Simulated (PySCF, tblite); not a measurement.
**C₅H₁₀B₂F₂: geometry, infrared bands and NMR shifts**

What infrared bands and NMR shifts should C₅H₁₀B₂F₂ (`BC[C@@H](C=C)CB(F)F`) show?

Programs: tblite 0.8.0 and PySCF 2.14.0, with density-fitted response routines of our own. Each step states its level of theory. These are calculated values for one molecule in the gas phase, unless marked as measured. Atoms are numbered from 0 throughout.

## Step 1: The molecule as given

19 atoms, charge 0, multiplicity 1; geometry from: force field or distance geometry start.

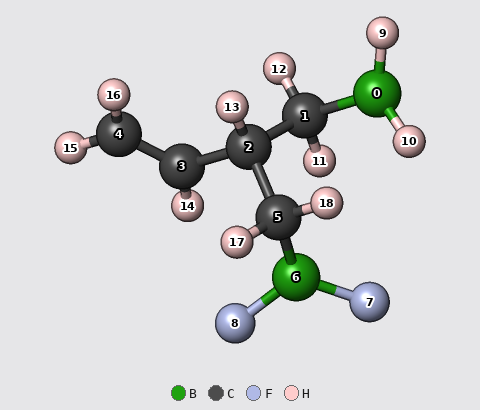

As it starts; boron green, carbon dark grey, fluorine light blue, hydrogen pink, atoms numbered.

## Step 2: Relaxing the molecule with GFN2-xTB

Job settings and geometry (Å):

```
{"job": {"kind": "relax", "xc": "GFN2-xTB", "basis": "xTB"}, "charge": 0, "multiplicity": 1}
B      2.041700    -1.160500    -0.932800
C      0.985000     0.040200    -1.117300
C      0.304900     0.252000     0.237200
C     -0.670900     1.388500     0.011000
C     -0.515900     2.458400     0.783000
C     -0.480100    -0.998300     0.648300
B     -1.575600    -1.333200    -0.456400
F     -1.526200    -2.512200    -1.272200
F     -2.847900    -0.647100    -0.339900
H      3.159700    -0.915200    -0.611500
H      1.619800    -2.233200    -0.623800
H      0.199400    -0.289800    -1.824100
H      1.453600     0.981400    -1.411600
H      1.010800     0.536800     1.034700
H     -1.444500     1.280000    -0.726500
H     -1.205400     3.271900     0.640400
H      0.267800     2.554400     1.525500
H     -1.019500    -0.839000     1.612900
H      0.233600    -1.825800     0.830800
```

Launch:

```console
$ OMP_NUM_THREADS=1 python probes_run.py task.json out
```

This one command runs all jobs of the session in turn.

The log of the run:

```text
step      E/eV     max force
  0    -755.11082    3.486
  1    -755.59625    2.294
  2    -755.75642    3.531
  3    -755.91204    0.959
  4    -755.95717    0.388
  5    -755.99649    0.580
  6    -756.01070    0.515
  7    -756.03206    0.299
  8    -756.04381    0.343
  9    -756.05494    0.277
 10    -756.06345    0.252
 11    -756.07224    0.230
 12    -756.07946    0.269
 13    -756.08508    0.213
 14    -756.08919    0.206
 15    -756.09282    0.167
 16    -756.09639    0.188
 17    -756.09941    0.152
 18    -756.10143    0.092
 19    -756.10283    0.083
 20    -756.10413    0.102
 21    -756.10554    0.107
 22    -756.10686    0.091
 23    -756.10788    0.071
 24    -756.10870    0.059
 25    -756.10946    0.067
 26    -756.11006    0.073
 27    -756.11041    0.043
 28    -756.11061    0.027
 29    -756.11082    0.042
 30    -756.11110    0.060
 31    -756.11141    0.061
 32    -756.11169    0.047
 33    -756.11195    0.038
 34    -756.11224    0.047
 35    -756.11255    0.047
 36    -756.11279    0.035
 37    -756.11294    0.028
 38    -756.11307    0.028
 39    -756.11324    0.037
 40    -756.11346    0.046
 41    -756.11371    0.036
 42    -756.11393    0.030
 43    -756.11415    0.038
 44    -756.11440    0.042
 45    -756.11470    0.040
 46    -756.11504    0.042
 47    -756.11546    0.049
 48    -756.11604    0.064
 49    -756.11686    0.075
 50    -756.11789    0.076
 51    -756.11902    0.082
 52    -756.12026    0.089
 53    -756.12187    0.116
 54    -756.11621    0.409
 55    -756.12494    0.114
 56    -756.12670    0.095
 57    -756.12643    0.438
 58    -756.13300    0.085
 59    -756.13514    0.087
 60    -756.12774    0.607
 61    -756.13935    0.092
 62    -756.14133    0.103
 63    -756.14350    0.331
 64    -756.14632    0.113
 65    -756.14767    0.090
 66    -756.15208    0.111
 67    -756.15438    0.119
 68    -756.15841    0.151
 69    -756.16250    0.151
 70    -756.16672    0.202
 71    -756.17080    0.199
 72    -756.17373    0.138
 73    -756.15725    0.824
 74    -756.17888    0.179
 75    -756.18099    0.147
 76    -756.18437    0.495
 77    -756.19093    0.079
 78    -756.19349    0.079
 79    -756.19511    0.300
 80    -756.19790    0.100
 81    -756.19934    0.100
 82    -756.20364    0.088
 83    -756.20495    0.069
 84    -756.20637    0.076
 85    -756.20764    0.096
 86    -756.20880    0.074
 87    -756.20974    0.081
 88    -756.21059    0.085
 89    -756.21143    0.084
 90    -756.21226    0.085
 91    -756.21309    0.074
 92    -756.21400    0.077
 93    -756.21498    0.062
 94    -756.21587    0.073
 95    -756.21652    0.067
 96    -756.21692    0.047
 97    -756.21728    0.052
 98    -756.21769    0.067
 99    -756.21812    0.052
100    -756.21853    0.039
101    -756.21880    0.027
102    -756.21895    0.030
103    -756.21914    0.036
104    -756.21939    0.040
105    -756.21962    0.031
106    -756.21974    0.020
107    -756.21980    0.011
108    -756.21984    0.012
109    -756.21987    0.011
110    -756.21990    0.012
111    -756.21991    0.008
```

Along the way: (not every step is listed)

| step | energy from step 0 (eV) | largest force (eV/Å) |
| --- | --- | --- |
| 0 | 0.0000 | 3.4859 |
| 1 | -0.4854 | 2.2940 |
| 2 | -0.6456 | 3.5313 |
| 3 | -0.8012 | 0.9586 |
| 4 | -0.8464 | 0.3879 |
| 5 | -0.8857 | 0.5798 |
| 6 | -0.8999 | 0.5149 |
| 7 | -0.9212 | 0.2991 |
| 8 | -0.9330 | 0.3428 |
| 17 | -0.9886 | 0.1516 |
| 26 | -0.9992 | 0.0727 |
| 35 | -1.0017 | 0.0469 |
| 44 | -1.0036 | 0.0418 |
| 53 | -1.0110 | 0.1158 |
| 62 | -1.0305 | 0.1034 |
| 71 | -1.0600 | 0.1988 |
| 80 | -1.0871 | 0.1000 |
| 89 | -1.1006 | 0.0837 |
| 98 | -1.1069 | 0.0666 |
| 106 | -1.1089 | 0.0197 |
| 107 | -1.1090 | 0.0112 |
| 108 | -1.1090 | 0.0116 |
| 109 | -1.1091 | 0.0111 |
| 110 | -1.1091 | 0.0123 |
| 111 | -1.1091 | 0.0081 |

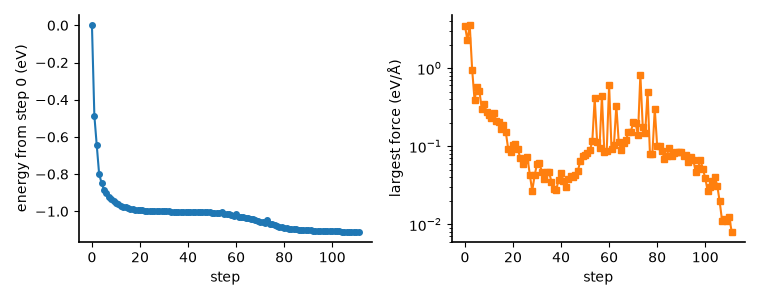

Energy and force, step by step.

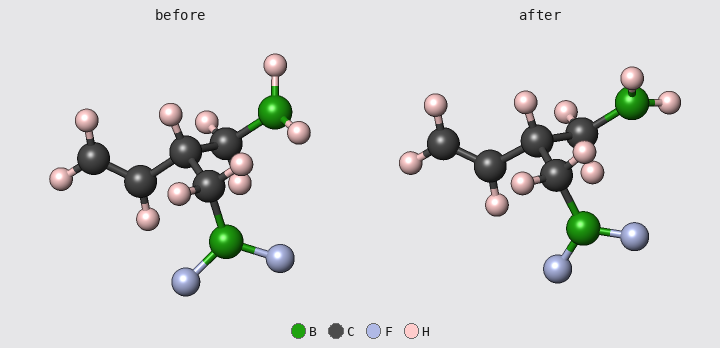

Before and after, at one scale.

Distances of close pairs at the start and the end, largest changes first:

| bond | before (Å) | after (Å) | change (Å) |
| --- | --- | --- | --- |
| B6–F8 | 1.450 | 1.319 | -0.131 |
| B6–F7 | 1.435 | 1.320 | -0.114 |
| B0–C1 | 1.610 | 1.568 | -0.042 |
| B0–H10 | 1.193 | 1.168 | -0.025 |
| C5–H17 | 1.117 | 1.092 | -0.024 |
| B0–H9 | 1.189 | 1.168 | -0.020 |
| C2–C5 | 1.532 | 1.551 | +0.019 |
| C5–H18 | 1.108 | 1.090 | -0.018 |

The next job starts from the end point, and lists it.

## Step 3: Infrared spectrum with GFN2-xTB

Job settings and geometry (Å):

```
{"job": {"kind": "ir", "xc": "GFN2-xTB", "basis": "xTB"}, "charge": 0, "multiplicity": 1}
B      1.995794    -1.224811    -1.025312
C      0.922107    -0.082691    -1.048235
C      0.241468     0.274210     0.283892
C     -0.643007     1.472543     0.110600
C     -0.480477     2.616605     0.748124
C     -0.585019    -0.932932     0.799991
B     -1.564205    -1.526113    -0.288201
F     -1.356322    -2.687670    -0.880324
F     -2.665960    -0.927879    -0.698382
H      2.440399    -1.623572    -0.021078
H      2.400982    -1.639220    -2.039769
H      0.144953    -0.290814    -1.791479
H      1.431210     0.814410    -1.423089
H      1.010284     0.505636     1.027512
H     -1.452652     1.351322    -0.596259
H     -1.134961     3.456790     0.589829
H      0.316624     2.761964     1.459676
H     -1.143967    -0.602438     1.678438
H      0.112944    -1.706088     1.121770
```

The log of the run:

```text
mode    cm-1     km/mol
  1      18.9      0.12
  2      40.6      0.32
  3      64.5      0.06
  4     110.4      0.84
  5     131.5      0.68
  6     157.3      2.92
  7     219.9      1.82
  8     256.8      0.30
  9     306.0      1.33
 10     324.0      0.53
 11     400.0      0.36
 12     429.8     33.07
 13     456.1     14.50
 14     563.0     38.16
 15     623.0     23.33
 16     686.6     13.60
 17     740.1     16.41
 18     793.1      7.38
 19     835.9     49.27
 20     869.1    121.51
 21     899.7     10.78
 22     919.0     11.39
 23     967.8     25.20
 24     987.8     12.19
 25    1026.9     20.03
 26    1058.4     20.29
 27    1100.7     17.89
 28    1129.3     31.47
 29    1187.9     20.13
 30    1196.6     56.94
 31    1231.1     21.83
 32    1242.6     80.56
 33    1250.3    255.35
 34    1279.4    327.67
 35    1300.0     34.28
 36    1323.3     82.39
 37    1331.1     10.59
 38    1419.8      0.32
 39    1440.1     20.38
 40    1462.5      6.55
 41    1715.4      9.11
 42    2648.8     92.46
 43    2682.8    127.34
 44    2913.4     23.85
 45    2940.3     17.07
 46    2948.5     56.02
 47    2978.6     22.11
 48    3007.9     21.73
 49    3069.0     22.21
 50    3094.4     28.35
 51    3123.4     51.73
```

Which atoms move in the most intense modes:

| cm⁻¹ | km/mol | atoms |
| --- | --- | --- |
| 869 | 121.5 | H9 23 %, B0 20 %, H10 18 %, C1 12 % |
| 1197 | 56.9 | H10 39 %, H9 33 %, B0 18 % |
| 1243 | 80.6 | H13 37 %, B6 16 % |
| 1250 | 255.3 | B6 40 %, H13 16 % |
| 1279 | 327.7 | B6 62 %, F8 14 %, H18 13 % |
| 1323 | 82.4 | H13 38 %, C5 12 %, C2 11 %, H18 10 % |
| 2649 | 92.5 | H9 54 %, H10 42 % |
| 2683 | 127.3 | H10 50 %, H9 39 %, B0 11 % |

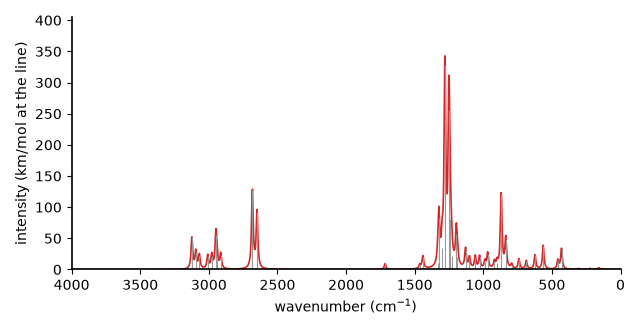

The infrared spectrum from these modes, unscaled. Lines are broadened to a width of 14 cm⁻¹ (Lorentzian).

## Step 4: NMR shieldings: PBE0/pcSseg-1

Settings changed since step 3:

```diff
@@ -1,2 +1,2 @@
-{"job": {"kind": "ir", "xc": "GFN2-xTB", "basis": "xTB"}, "charge": 0, "multiplicity": 1}
+{"job": {"kind": "nmr", "xc": "PBE0", "basis": "pcSseg-1"}, "charge": 0, "multiplicity": 1}
 B      1.995794    -1.224811    -1.025312
```

Method: GIAO PBE0/pcSseg-1 NMR shielding, non-relativistic, gas phase.

The log of the run:

```text
coarse grid: 15976 points
cycle   1  E = -445.3137408086  dE =  8.828e-01  |g| = 6.949e-01  |ddm| = 3.741e+00
cycle   2  E = -445.2774709709  dE =  3.627e-02  |g| = 8.940e-01  |ddm| = 9.339e-01
cycle   3  E = -445.4054835286  dE = -1.280e-01  |g| = 7.366e-02  |ddm| = 4.942e-01
cycle   4  E = -445.4064689297  dE = -9.854e-04  |g| = 2.716e-02  |ddm| = 6.915e-02
cycle   5  E = -445.4066282072  dE = -1.593e-04  |g| = 5.275e-03  |ddm| = 2.434e-02
cycle   6  E = -445.4066338868  dE = -5.680e-06  |g| = 2.500e-03  |ddm| = 7.213e-03
final grid: 155384 points
cycle   7  E = -445.4678513266  dE = -7.965e-05  |g| = 1.030e-02  |ddm| = 3.650e-02
cycle   8  E = -445.4678280473  dE =  2.328e-05  |g| = 1.396e-02  |ddm| = 2.210e-02
cycle   9  E = -445.4678782319  dE = -5.018e-05  |g| = 2.248e-03  |ddm| = 1.346e-02
cycle  10  E = -445.4678794558  dE = -1.224e-06  |g| = 3.172e-04  |ddm| = 1.825e-03
cycle  11  E = -445.4678794778  dE = -2.204e-08  |g| = 1.042e-04  |ddm| = 3.251e-04
cycle  12  E = -445.4678794804  dE = -2.554e-09  |g| = 2.577e-05  |ddm| = 9.820e-05
cycle  13  E = -445.4678794805  dE = -1.515e-10  |g| = 4.204e-06  |ddm| = 2.324e-05
converged SCF energy = -445.4678794805

GIAO shielding tensors (ppm)
atom      isotropic    diamagn.    paramagn.     s11        s22        s33       span
  0 B        8.653     192.198    -183.545    -70.693    -32.559    129.211    199.904
  1 C      140.427     253.328    -112.902    106.107    149.893    165.281     59.174
  2 C      139.813     245.778    -105.965    126.392    135.172    157.875     31.483
  3 C       31.918     258.702    -226.784    -95.617     42.316    149.054    244.671
  4 C       68.649     253.493    -184.844    -39.602     87.382    158.167    197.769
  5 C      162.803     255.222     -92.419    150.192    158.644    179.572     29.380
  6 B       71.304     194.371    -123.068     42.237     80.758     90.915     48.677
  7 F      224.118     467.219    -243.101     40.797    282.273    349.283    308.486
  8 F      232.361     469.125    -236.764     47.040    287.830    362.214    315.175
  9 H       23.520      30.478      -6.958     14.030     27.070     29.460     15.431
 10 H       23.677      29.503      -5.826     16.155     26.673     28.203     12.048
 11 H       29.925      33.069      -3.144     25.849     30.453     33.473      7.624
 12 H       30.221      31.324      -1.104     24.936     29.451     36.275     11.340
 13 H       28.944      34.864      -5.920     25.818     27.794     33.220      7.402
 14 H       25.326      33.221      -7.895     21.784     24.631     29.563      7.779
 15 H       26.485      29.155      -2.671     23.649     25.152     30.653      7.004
 16 H       26.290      31.969      -5.679     22.889     25.439     30.542      7.653
 17 H       30.557      31.754      -1.197     26.911     28.460     36.299      9.388
 18 H       30.170      32.973      -2.803     25.992     28.646     35.873      9.881
```

Run time: 95 s. Hardware: 1 thread of Intel Xeon at 2.50GHz, shared host; peak memory 0.9 GiB.

The references, computed at this level on geometries of the same kind, shield at (ppm): ¹H TMS 31.72, ¹³C TMS 186.9, ¹⁹F CFCl3 170.9, ¹¹B BF3·OEt2 100.1. Their shielding less the atom's gives the shift. The references are single molecules in the gas phase, so shifts against H2O, NH3, PH3, H3PO4 or CFCl3 are not on the usual liquid scales and can be off by tens of ppm. Atoms listed in one row are averaged.

| atoms | environment | σ (ppm) | δ (ppm) | δ scaled to CDCl3 |
| --- | --- | --- | --- | --- |
| C3 | alkene CH | 31.9 | 155.0 | 149.4 |
| C4 | terminal =CH2 carbon | 68.6 | 118.3 | 113.5 |
| C2 | allylic sp3 CH | 139.8 | 47.1 | 44.1 |
| C1 | sp3 CH2 bonded to B | 140.4 | 46.5 | 43.5 |
| C5 | sp3 CH2 bonded to B | 162.8 | 24.1 | 21.6 |
| H9, H10 | hydrogen on a boron bonded to C | 23.60 | 8.12 | – |
| H14 | hydrogen on an alkene CH | 25.33 | 6.39 | 6.13 |
| H16 | hydrogen on a terminal =CH2 carbon | 26.29 | 5.43 | 5.22 |
| H15 | hydrogen on a terminal =CH2 carbon | 26.48 | 5.23 | 5.04 |
| H13 | hydrogen on an allylic sp3 CH | 28.94 | 2.77 | 2.72 |
| H11 | hydrogen on an sp3 CH2 bonded to B | 29.92 | 1.79 | 1.79 |
| H18 | hydrogen on an sp3 CH2 bonded to B | 30.17 | 1.55 | 1.56 |
| H12 | hydrogen on an sp3 CH2 bonded to B | 30.22 | 1.50 | 1.52 |
| H17 | hydrogen on an sp3 CH2 bonded to B | 30.56 | 1.16 | 1.20 |
| B0 | boron bonded to C, 2 H | 8.7 | 91.4 | – |
| B6 | boron bonded to C, 2 F | 71.3 | 28.8 | – |
| F7, F8 | fluorine bonded to B | 228.2 | -57.3 | – |

The scaled column applies a straight-line fit of computed shieldings to shifts measured in CDCl3, and one for carbons that bear F (root-mean-square error 0.16 ppm for H, 1.9 ppm for C).

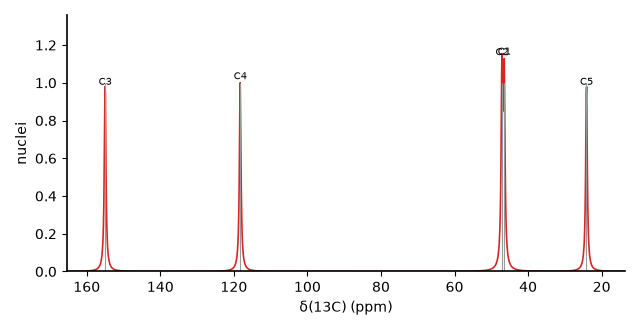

¹³C lines at the computed shifts, without couplings. Lines are broadened to a width of 0.52 ppm (Lorentzian).

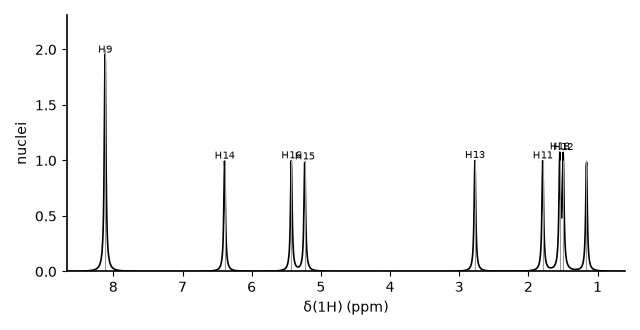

¹H lines at the computed shifts, without couplings. Lines are broadened to a width of 0.03 ppm (Lorentzian).

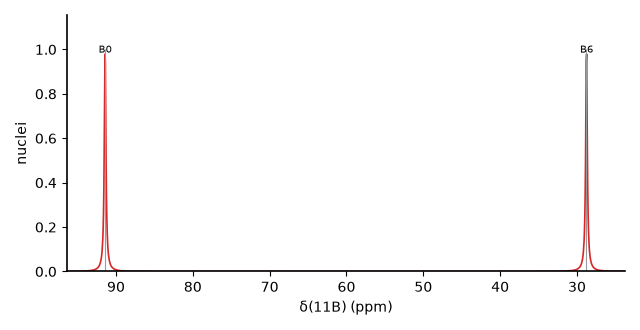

¹¹B lines at the computed shifts, without couplings. Lines are broadened to a width of 0.25 ppm (Lorentzian).

Charges from the same density, by scheme (e):

| atoms | Mulliken | IAO | Hirshfeld | ESP fit |
| --- | --- | --- | --- | --- |
| B0 | 0.20 | 0.07 | 0.17 | 0.42 |
| C1 | -0.41 | -0.41 | -0.14 | -0.46 |
| C2 | -0.30 | -0.08 | -0.02 | 0.52 |
| C3 | -0.16 | -0.14 | -0.04 | -0.32 |
| C4 | -0.13 | -0.33 | -0.11 | -0.42 |
| C5 | -0.39 | -0.46 | -0.15 | -0.67 |
| B6 | 0.74 | 0.72 | 0.31 | 0.82 |
| F7, F8 | -0.29 | -0.31 | -0.14 | -0.32 |

Mulliken charges:

B0 0.20; C1 -0.41; C2 -0.30; C3 -0.16; C4 -0.13; C5 -0.39; B6 0.74; F7 -0.29; F8 -0.29; H9 -0.01; H10 0.01; H11 0.13; H12 0.16; H13 0.12; H14 0.11; H15 0.12; H16 0.11; H17 0.15; H18 0.14

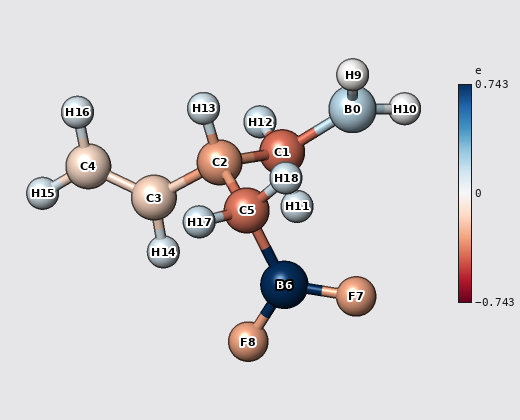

Mulliken charges, as colours on the atoms.

Mayer bond orders: B0–C1 1.00, C1–C2 0.99, C2–C3 0.99, C3–C4 2.00, C2–C5 1.02, C5–B6 0.98, B6–F7 1.11, B6–F8 1.11.

## Step 5: Outcome

| quantity | value |
| --- | --- |
| strongest single infrared mode (GFN2-xTB) | 1279 cm⁻¹, 328 km/mol |
| zero-point energy (GFN2-xTB) | 89.9 kcal/mol |
| ¹³C shifts against TMS (PBE0/pcSseg-1) | 155.0, 118.3, 47.1, 46.5, 24.1 ppm |
| ¹H shifts against TMS (PBE0/pcSseg-1, means over atoms taken as alike) | 8.12, 6.39, 5.43, 5.23, 2.77, 1.79, 1.55, 1.50, 1.16 ppm |
| ¹¹B shifts against BF3·OEt2 (PBE0/pcSseg-1) | 91.4, 28.8 ppm |
| ¹⁹F shifts against CFCl3 (PBE0/pcSseg-1, means over atoms taken as alike) | -57.3 ppm |

**Reading.** The optimisation took 111 steps and gained 1.109 eV; among the close pairs (by a distance rule), B6–F8 changed most, from 1.450 to 1.319 Å. No mode is imaginary among the 51: a minimum at this level. The strongest single mode, at 1279 cm⁻¹, moves mainly B6. GFN2-xTB is a fitted tight-binding method: band positions and strengths are rough. Its intensities can rank the bands wrongly. The most deshielded carbon is C3 (alkene CH), at 155.0 ppm: the olefinic region. At PBE0/pcSseg-1: The largest span, 312 ppm, is at F7, F8, where the paramagnetic term is -240 ppm.
